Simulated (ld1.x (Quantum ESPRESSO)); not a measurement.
# Mo: pseudopotential generation

Molybdenum (Mo, Z = 42), core [Kr], reference valence 4d5 5s1 5p0, valence charge 6. Level asked for: PAW potential, PBE, fully relativistic, made with ld1.x (Quantum ESPRESSO) 7.5.

**The input**
```
 &input
   title='Mo', zed=42., rel=2, dft='PBE', iswitch=3,
   config='[Kr] 4d5 5s1 5p0', rel_dist='average',
   nld=5, rlderiv=4.25, eminld=-2.0, emaxld=5.0, deld=0.02
 /
 &inputp
   pseudotype=3, lpaw=.true., tm=.true., lloc=-1, rcloc=2.65,
   nlcc=.true., rcore=1.90,
   which_augfun='BESSEL', rmatch_augfun=1.50,
   file_pseudopw='Mo.UPF', file_wfcaegen='ae.wfc', file_wfcncgen='nc.wfc', file_beta='beta', file_chi='chi', file_wfcusgen='us.wfc'
 /
6
5S  1  0   1.00   0.00  2.10  2.60  0.0
5S  1  0   0.00   0.70  2.10  2.60  0.0
5P  2  1   0.00   0.00  3.40  3.90  0.0
5P  2  1   0.00   4.60  3.40  3.90  0.0
4D  3  2   5.00   0.00  1.70  2.40  0.0
4D  3  2   0.00   0.60  1.70  2.40  0.0
 &test
   configts(1)='4d5 5s1 5p0'
 /
```

Command:
```bash
ld1.x < Mo.in > Mo.out
```

**Output**
```
     Program LD1 v.7.5
     --------------------------- All-electron run ----------------------------

     Mo
     dirac relativistic calculation

     atomic number is 42.00
     dft =PBE   lsd =0 sic =0 latt =0  beta=0.20 tr2=1.0E-14
     Exchange-correlation= PBE
                           (   1   4   3   4   0   0   0)
     mesh =1229 r(mesh) = 100.71859 a.u. xmin = -7.00 dx = 0.01250
     1 Ry =  13.60569312 eV, c = 137.03599908

     n l j   nl                  e(Ry)          e(Ha)          e(eV)
     Spin orbit split results
     1 0 0.5 1S 1( 2.00)     -1456.2397      -728.1198    -19813.1502
     2 0 0.5 2S 1( 2.00)      -205.6283      -102.8141     -2797.7155
     2 1 0.5 2P 1( 2.00)      -189.1615       -94.5807     -2573.6732
     2 1 1.5 2P 1( 4.00)      -181.3293       -90.6647     -2467.1114
     3 0 0.5 3S 1( 2.00)       -35.0029       -17.5014      -476.2382
     3 1 0.5 3P 1( 2.00)       -28.7376       -14.3688      -390.9953
     3 1 1.5 3P 1( 4.00)       -27.4482       -13.7241      -373.4513
     4 0 0.5 4S 1( 2.00)        -4.7271        -2.3635       -64.3149
     4 1 0.5 4P 1( 2.00)        -2.9522        -1.4761       -40.1669
     4 1 1.5 4P 1( 4.00)        -2.7698        -1.3849       -37.6848
     3 2 1.5 3D 1( 4.00)       -16.3761        -8.1881      -222.8087
     3 2 2.5 3D 1( 6.00)       -16.1320        -8.0660      -219.4873
     4 2 1.5 4D 1( 2.00)        -0.2850        -0.1425        -3.8770
     4 2 2.5 4D 1( 3.00)        -0.2700        -0.1350        -3.6732
     5 0 0.5 5S 1( 1.00)        -0.3003        -0.1502        -4.0863
     5 1 0.5 5P 1( 0.00)        -0.0814        -0.0407        -1.1075
     5 1 1.5 5P 1( 0.00)        -0.0746        -0.0373        -1.0150
     Averaged results
     1 0     1S 1( 2.00)     -1456.2397      -728.1198    -19813.1502
     2 0     2S 1( 2.00)      -205.6283      -102.8141     -2797.7155
     2 1     2P 1( 6.00)      -183.9401       -91.9700     -2502.6320
     3 0     3S 1( 2.00)       -35.0029       -17.5014      -476.2382
     3 1     3P 1( 6.00)       -27.8780       -13.9390      -379.2993
     4 0     4S 1( 2.00)        -4.7271        -2.3635       -64.3149
     4 1     4P 1( 6.00)        -2.8306        -1.4153       -38.5122
     3 2     3D 1(10.00)       -16.2297        -8.1148      -220.8158
     4 2     4D 1( 5.00)        -0.2760        -0.1380        -3.7547
     5 0     5S 1( 1.00)        -0.3003        -0.1502        -4.0863
     5 1     5P 1( 0.00)        -0.0769        -0.0384        -1.0458

     final scf error:  4.3E-15 reached in  30 iterations

     Etot =   -8098.409932 Ry,   -4049.204966 Ha, -110184.480323 eV

     Ekin =    8397.507005 Ry,    4198.753503 Ha,  114253.903309 eV
     Encl =  -19566.908663 Ry,   -9783.454331 Ha, -266221.354630 eV
     Eh   =    3318.372339 Ry,    1659.186170 Ha,   45148.755713 eV
     Exc  =    -247.380614 Ry,    -123.690307 Ha,   -3365.784715 eV

     normalization and overlap integrals

     s(1S/1S) =  1.000000  <r> =   0.0352  <r2> =    0.0017  r(max) =   0.0229
     s(2S/2S) =  1.000000  <r> =   0.1534  <r2> =    0.0278  r(max) =   0.1303
     s(2P/2P) =  1.000000  <r> =   0.1308  <r2> =    0.0210  r(max) =   0.1015
     s(2P/2P) =  1.000000  <r> =   0.1353  <r2> =    0.0224  r(max) =   0.1054
     s(3S/3S) =  1.000000  <r> =   0.4287  <r2> =    0.2106  r(max) =   0.3819
     s(3P/3P) =  1.000000  <r> =   0.4233  <r2> =    0.2088  r(max) =   0.3724
     s(3P/3P) =  1.000000  <r> =   0.4339  <r2> =    0.2191  r(max) =   0.3819
     s(4S/4S) =  1.000000  <r> =   1.1077  <r2> =    1.3919  r(max) =   0.9874
     s(4P/4P) =  1.000000  <r> =   1.2168  <r2> =    1.7004  r(max) =   1.0511
     s(4P/4P) =  1.000000  <r> =   1.2482  <r2> =    1.7898  r(max) =   1.0777
     s(3D/3D) =  1.000000  <r> =   0.4132  <r2> =    0.2055  r(max) =   0.3206
     s(3D/3D) =  1.000000  <r> =   0.4167  <r2> =    0.2088  r(max) =   0.3246
     s(4D/4D) =  1.000000  <r> =   1.9809  <r2> =    4.9729  r(max) =   1.3838
     s(4D/4D) =  1.000000  <r> =   2.0130  <r2> =    5.1492  r(max) =   1.3838
     s(5S/5S) =  1.000000  <r> =   3.5958  <r2> =   14.9240  r(max) =   2.9295
     s(5P/5P) =  1.000000  <r> =   5.2678  <r2> =   32.9406  r(max) =   4.0041
     s(5P/5P) =  1.000000  <r> =   5.4458  <r2> =   35.2030  r(max) =   4.1572

     ------------------------ End of All-electron run ------------------------

     --------------------- Generating PAW atomic setup --------------------

      Generating local potential from pseudized AE potential:
      Matching radius rcloc =   2.6500

      Local pseudo, rcloc= 2.618 Estimated cut-off energy=     3.61 Ry

      Computing core charge for nlcc:

       r > 1.92 : true rho core
       r < 1.92 : rho core = a sin(br)/r    a=   2.09  b=   1.42

      Integrated core pseudo-charge :   3.55

     Fully relativistic calculation: |psi|^2

     Wfc 5S LC norm =  0.99997110 SC norm =  0.00002814 missing  0.00000076
     Speed at rcutus      0.465 a.u.,  v/c =  0.003396,  (v/c)^2 =  0.00001153

     Wfc 5P LC norm =  0.99998733 SC norm =  0.00001261 missing  0.00000006
     Speed at rcutus      0.258 a.u.,  v/c =  0.001886,  (v/c)^2 =  0.00000356

     Wfc 5P LC norm =  0.99998820 SC norm =  0.00001018 missing  0.00000162
     Speed at rcutus      0.256 a.u.,  v/c =  0.001865,  (v/c)^2 =  0.00000348

     Wfc 4D LC norm =  0.99989390 SC norm =  0.00010609 missing  0.00000001
     Speed at rcutus      0.481 a.u.,  v/c =  0.003513,  (v/c)^2 =  0.00001234

     Wfc 4D LC norm =  0.99989659 SC norm =  0.00010311 missing  0.00000030
     Speed at rcutus      0.489 a.u.,  v/c =  0.003570,  (v/c)^2 =  0.00001274
      Wfc-us  5S rcutus= 2.618  Estimated cut-off energy=    17.72 Ry
      Wfc-us  5S rcutus= 2.618  Estimated cut-off energy=     7.62 Ry
      Wfc-us  5P rcutus= 3.905  Estimated cut-off energy=     4.88 Ry
      Wfc-us  5P rcutus= 3.905  Estimated cut-off energy=     4.86 Ry
      Wfc-us  5P rcutus= 3.905  Estimated cut-off energy=     7.94 Ry
      Wfc-us  5P rcutus= 3.905  Estimated cut-off energy=     7.81 Ry
      Wfc-us  4D rcutus= 2.429  Estimated cut-off energy=    19.67 Ry
      Wfc-us  4D rcutus= 2.429  Estimated cut-off energy=    19.65 Ry
      Wfc-us  4D rcutus= 2.429  Estimated cut-off energy=    31.04 Ry
      Wfc-us  4D rcutus= 2.429  Estimated cut-off energy=    30.54 Ry

     Required augmentation: BESSEL   radius:    1.500000
     Suggested rho cutoff for augmentation:  43.53 Ry

     Estimated PAW energy = -256.685071 Ryd

     The PAW screened D coefficients
     0.34136    -0.60303     0.00000     0.00000     0.00000     0.00000
     0.00000     0.00000     0.00000     0.00000
    -0.60303     0.45572     0.00000     0.00000     0.00000     0.00000
     0.00000     0.00000     0.00000     0.00000
     0.00000     0.00000     0.14288     0.00000     0.35358     0.00000
     0.00000     0.00000     0.00000     0.00000
     0.00000     0.00000     0.00000     0.13039     0.00000     0.35259
     0.00000     0.00000     0.00000     0.00000
     0.00000     0.00000     0.35358     0.00000     0.47069     0.00000
     0.00000     0.00000     0.00000     0.00000
     0.00000     0.00000     0.00000     0.35259     0.00000     0.50717
     0.00000     0.00000     0.00000     0.00000
     0.00000     0.00000     0.00000     0.00000     0.00000     0.00000
    -0.77447     0.00000    -0.53087     0.00000
     0.00000     0.00000     0.00000     0.00000     0.00000     0.00000
     0.00000    -0.75236     0.00000    -0.51128
     0.00000     0.00000     0.00000     0.00000     0.00000     0.00000
    -0.53087     0.00000    -0.48468     0.00000
     0.00000     0.00000     0.00000     0.00000     0.00000     0.00000
     0.00000    -0.51128     0.00000    -0.44209

     The PAW descreened D coefficients (US)
    -2.69175     0.41868     0.00000     0.00000     0.00000     0.00000
     0.00000     0.00000     0.00000     0.00000
     0.41868     0.28424     0.00000     0.00000     0.00000     0.00000
     0.00000     0.00000     0.00000     0.00000
     0.00000     0.00000    -0.13341     0.00000    -0.51695     0.00000
     0.00000     0.00000     0.00000     0.00000
     0.00000     0.00000     0.00000    -0.11577     0.00000    -0.54122
     0.00000     0.00000     0.00000     0.00000
     0.00000     0.00000    -0.51695     0.00000    -3.34865     0.00000
     0.00000     0.00000     0.00000     0.00000
     0.00000     0.00000     0.00000    -0.54122     0.00000    -3.78113
     0.00000     0.00000     0.00000     0.00000
     0.00000     0.00000     0.00000     0.00000     0.00000     0.00000
     0.86479     0.00000     0.43824     0.00000
     0.00000     0.00000     0.00000     0.00000     0.00000     0.00000
     0.00000     0.82442     0.00000     0.45638
     0.00000     0.00000     0.00000     0.00000     0.00000     0.00000
     0.43824     0.00000     0.05900     0.00000
     0.00000     0.00000     0.00000     0.00000     0.00000     0.00000
     0.00000     0.45638     0.00000     0.13446

     ------------------- End of pseudopotential generation -------------------

     --------------------------- All-electron run ----------------------------

     Mo
     dirac relativistic calculation

     atomic number is 42.00
     dft = SLA  PW   PBX  PBC   lsd =0 sic =0 latt =0  beta=0.20 tr2=1.0E-14
     Exchange-correlation=  SLA  PW   PBX  PBC
                           (   1   4   3   4   0   0   0)
     mesh =1229 r(mesh) = 100.71859 a.u. xmin = -7.00 dx = 0.01250
     1 Ry =  13.60569312 eV, c = 137.03599908

     n l j   nl                  e(Ry)          e(Ha)          e(eV)
     Spin orbit split results
     1 0 0.5 1S 1( 2.00)     -1456.2397      -728.1198    -19813.1502
     2 0 0.5 2S 1( 2.00)      -205.6283      -102.8141     -2797.7155
     2 1 0.5 2P 1( 2.00)      -189.1615       -94.5807     -2573.6732
     2 1 1.5 2P 1( 4.00)      -181.3293       -90.6647     -2467.1114
     3 0 0.5 3S 1( 2.00)       -35.0029       -17.5014      -476.2382
     3 1 0.5 3P 1( 2.00)       -28.7376       -14.3688      -390.9953
     3 1 1.5 3P 1( 4.00)       -27.4482       -13.7241      -373.4513
     4 0 0.5 4S 1( 2.00)        -4.7271        -2.3635       -64.3149
     4 1 0.5 4P 1( 2.00)        -2.9522        -1.4761       -40.1669
     4 1 1.5 4P 1( 4.00)        -2.7698        -1.3849       -37.6848
     3 2 1.5 3D 1( 4.00)       -16.3761        -8.1881      -222.8087
     3 2 2.5 3D 1( 6.00)       -16.1320        -8.0660      -219.4873
     4 2 1.5 4D 1( 2.00)        -0.2850        -0.1425        -3.8770
     4 2 2.5 4D 1( 3.00)        -0.2700        -0.1350        -3.6732
     5 0 0.5 5S 1( 1.00)        -0.3003        -0.1502        -4.0863
     5 1 0.5 5P 1( 0.00)        -0.0814        -0.0407        -1.1075
     5 1 1.5 5P 1( 0.00)        -0.0746        -0.0373        -1.0150
     Averaged results
     1 0     1S 1( 2.00)     -1456.2397      -728.1198    -19813.1502
     2 0     2S 1( 2.00)      -205.6283      -102.8141     -2797.7155
     2 1     2P 1( 6.00)      -183.9401       -91.9700     -2502.6320
     3 0     3S 1( 2.00)       -35.0029       -17.5014      -476.2382
     3 1     3P 1( 6.00)       -27.8780       -13.9390      -379.2993
     4 0     4S 1( 2.00)        -4.7271        -2.3635       -64.3149
     4 1     4P 1( 6.00)        -2.8306        -1.4153       -38.5122
     3 2     3D 1(10.00)       -16.2297        -8.1148      -220.8158
     4 2     4D 1( 5.00)        -0.2760        -0.1380        -3.7547
     5 0     5S 1( 1.00)        -0.3003        -0.1502        -4.0863
     5 1     5P 1( 0.00)        -0.0769        -0.0384        -1.0458

     final scf error:  4.3E-15 reached in  30 iterations

     Etot =   -8098.409932 Ry,   -4049.204966 Ha, -110184.480323 eV

     Ekin =    8397.507005 Ry,    4198.753503 Ha,  114253.903309 eV
     Encl =  -19566.908663 Ry,   -9783.454331 Ha, -266221.354630 eV
     Eh   =    3318.372339 Ry,    1659.186170 Ha,   45148.755713 eV
     Exc  =    -247.380614 Ry,    -123.690307 Ha,   -3365.784715 eV

     normalization and overlap integrals

     s(1S/1S) =  1.000000  <r> =   0.0352  <r2> =    0.0017  r(max) =   0.0229
     s(2S/2S) =  1.000000  <r> =   0.1534  <r2> =    0.0278  r(max) =   0.1303
     s(2P/2P) =  1.000000  <r> =   0.1308  <r2> =    0.0210  r(max) =   0.1015
     s(2P/2P) =  1.000000  <r> =   0.1353  <r2> =    0.0224  r(max) =   0.1054
     s(3S/3S) =  1.000000  <r> =   0.4287  <r2> =    0.2106  r(max) =   0.3819
     s(3P/3P) =  1.000000  <r> =   0.4233  <r2> =    0.2088  r(max) =   0.3724
     s(3P/3P) =  1.000000  <r> =   0.4339  <r2> =    0.2191  r(max) =   0.3819
     s(4S/4S) =  1.000000  <r> =   1.1077  <r2> =    1.3919  r(max) =   0.9874
     s(4P/4P) =  1.000000  <r> =   1.2168  <r2> =    1.7004  r(max) =   1.0511
     s(4P/4P) =  1.000000  <r> =   1.2482  <r2> =    1.7898  r(max) =   1.0777
     s(3D/3D) =  1.000000  <r> =   0.4132  <r2> =    0.2055  r(max) =   0.3206
     s(3D/3D) =  1.000000  <r> =   0.4167  <r2> =    0.2088  r(max) =   0.3246
     s(4D/4D) =  1.000000  <r> =   1.9809  <r2> =    4.9729  r(max) =   1.3838
     s(4D/4D) =  1.000000  <r> =   2.0130  <r2> =    5.1492  r(max) =   1.3838
     s(5S/5S) =  1.000000  <r> =   3.5958  <r2> =   14.9240  r(max) =   2.9295
     s(5P/5P) =  1.000000  <r> =   5.2678  <r2> =   32.9406  r(max) =   4.0041
     s(5P/5P) =  1.000000  <r> =   5.4458  <r2> =   35.2030  r(max) =   4.1572

     ------------------------ End of All-electron run ------------------------

     Computing logarithmic derivative in   4.23592

       Warning: n=1, l=0 expected 0 nodes, found 1
       Setting wfc to zero for this iteration
       (This warning will only be printed once per wavefunction)

       Zero norm: self consistency problem; state:  3 (l=  0, j=0.5)
       Zero norm: self consistency problem; state:  3 (l=  0, j=0.5)
       Zero norm: self consistency problem; state:  3 (l=  0, j=0.5)
       Zero norm: self consistency problem; state:  3 (l=  0, j=0.5)
       Zero norm: self consistency problem; state:  3 (l=  0, j=0.5)
       Zero norm: self consistency problem; state:  3 (l=  0, j=0.5)
       Zero norm: self consistency problem; state:  3 (l=  0, j=0.5)
       Zero norm: self consistency problem; state:  3 (l=  0, j=0.5)
       Zero norm: self consistency problem; state:  3 (l=  0, j=0.5)
       Zero norm: self consistency problem; state:  3 (l=  0, j=0.5)
       Zero norm: self consistency problem; state:  3 (l=  0, j=0.5)
       Zero norm: self consistency problem; state:  3 (l=  0, j=0.5)
       Zero norm: self consistency problem; state:  3 (l=  0, j=0.5)
       Zero norm: self consistency problem; state:  3 (l=  0, j=0.5)
       Zero norm: self consistency problem; state:  3 (l=  0, j=0.5)
       Zero norm: self consistency problem; state:  3 (l=  0, j=0.5)
       Zero norm: self consistency problem; state:  3 (l=  0, j=0.5)
       Zero norm: self consistency problem; state:  3 (l=  0, j=0.5)
       Zero norm: self consistency problem; state:  3 (l=  0, j=0.5)
       Zero norm: self consistency problem; state:  3 (l=  0, j=0.5)
       Zero norm: self consistency problem; state:  3 (l=  0, j=0.5)
       Zero norm: self consistency problem; state:  3 (l=  0, j=0.5)
       Zero norm: self consistency problem; state:  3 (l=  0, j=0.5)
       Zero norm: self consistency problem; state:  3 (l=  0, j=0.5)
       Zero norm: self consistency problem; state:  3 (l=  0, j=0.5)
       Zero norm: self consistency problem; state:  3 (l=  0, j=0.5)
       Zero norm: self consistency problem; state:  3 (l=  0, j=0.5)
       Zero norm: self consistency problem; state:  3 (l=  0, j=0.5)
       Zero norm: self consistency problem; state:  3 (l=  0, j=0.5)
       Zero norm: self consistency problem; state:  3 (l=  0, j=0.5)
       Zero norm: self consistency problem; state:  3 (l=  0, j=0.5)
       Zero norm: self consistency problem; state:  3 (l=  0, j=0.5)

 %%%%%%%%%%%%%%%%%%%%%%%%%%%%%%%%%%%%%%%%%%%%%%%%%%%%%%%%%%%%%%%%%%%%%%%%%%%%%%
     Error in routine run_pseudo (1):
     Errors in PS-KS equation
 %%%%%%%%%%%%%%%%%%%%%%%%%%%%%%%%%%%%%%%%%%%%%%%%%%%%%%%%%%%%%%%%%%%%%%%%%%%%%%

     stopping ...
```

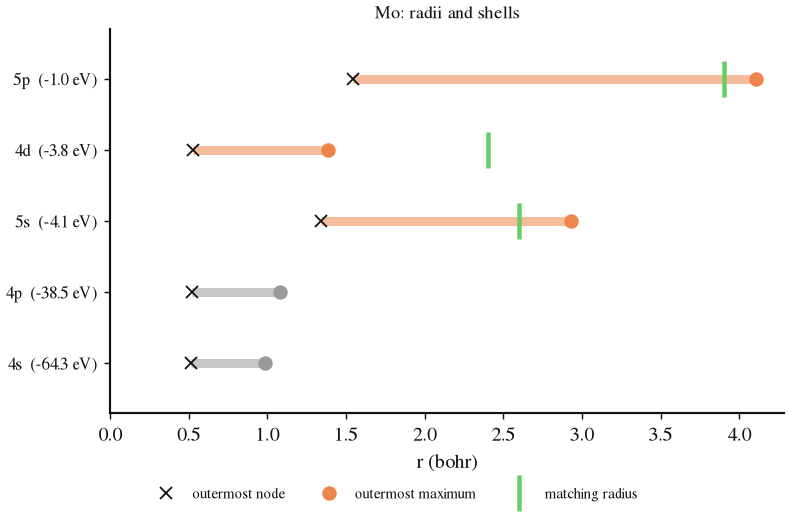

*Outer shells of the all-electron reference atom: each bar runs from the outermost node (or the nucleus) to the outermost maximum of u(r); the tick is the radius chosen for the pseudo-wave. Shells without a tick have no pseudo-wave of their own. Levels, nodes and maxima are from ld1.x, scalar-relativistic.*

- Radii against the shells: 5s: 2.60 bohr, between node and maximum; 4d: 2.40 bohr, outside the maximum; 5p: 3.90 bohr, between node and maximum.

**What the run reported**

- outcome: ended with an error
- hardware: 1 CPU thread, shared host
- wall time: 1.4 s

**Diagnosis**

The generator stopped with the message “run_pseudo: Errors in PS-KS equation”. In words: the pseudo-atom solver did not find the valence states with the expected number of nodes, which is the usual sign of a ghost state.
